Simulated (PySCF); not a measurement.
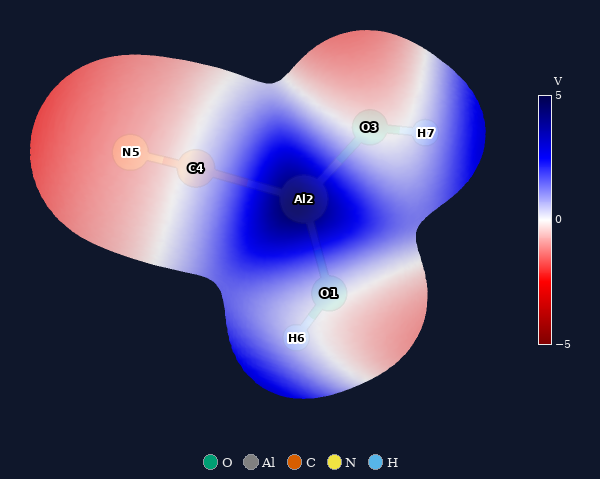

*CH2AlNO2 (SMILES N#[C][Al]([OH])[OH]). The molecular electrostatic potential painted on the density surface at 0.002 e/bohr³, seen at a tilt; red is negative and blue positive.*

Geometry: PBE0-D3(BJ)/def2-SVP.

All numbers below come from PBE0/pcSseg-2, SCF density, gas phase, non-relativistic in PySCF 2.14.0.

```xyz
7

O     0.8970    0.8607   -1.1338
Al    0.1334    0.0314    0.1194
O     0.8556   -0.2072    1.6189
C    -1.6359   -0.6983   -0.1137
N    -2.7014   -1.1224   -0.2942
H     0.5602    1.0610   -2.0076
H     1.7244    0.0880    1.8936
```

Question: Describe the electrostatic potential map.

Answer: The most negative region (about −1.7 V, or −39 kcal/mol for a unit charge) lies over N5, the most positive (about +4.4 V, or +101 kcal/mol for a unit charge) over Al2. N5 is a likely acceptor of a hydrogen bond.

Question: How polar is the molecule by this calculation?

Answer: Its dipole moment is 3.74 D.

Timing: the PBE0/pcSseg-2 NMR shielding run behind this (7 atoms in its input) took 21 s (wall time) on one thread of Arm Neoverse V2, with a peak memory of 0.81 GiB. The host was shared with other jobs, which can slow a run.
